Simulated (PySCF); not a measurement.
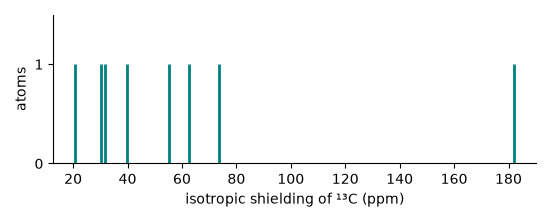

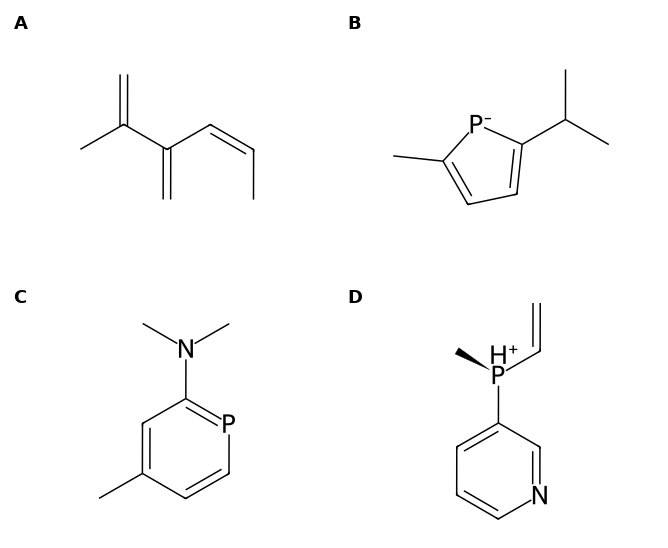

The sticks are computed shieldings of one of the molecules, for one fixed geometry (GFN2-xTB) with near-equal lines merged to their mean. Low shielding means a high chemical shift. Method: GIAO PBE0/pcSseg-1 NMR shielding, non-relativistic, gas phase (PySCF 2.14.0).

> Match the spectrum to a structure.

D, `C=C[P@H+](C)c1cccnc1`. Its 8 C atoms give lines at 20.7, 30.3, 31.7, 39.9, 55.3, 62.5, 73.7, 182.1 ppm.

The geometry is semi-empirical. Around P such bond lengths and angles can be off by a tenth of an ångström or more and by several degrees, and values that hang on the shape move with them.

Cost: 4 timed runs behind this (PBE0/pcSseg-1 NMR shielding; inputs of 20 to 22 atoms) took 2.3 to 3.7 min of wall time each, on one thread (processor not recorded).
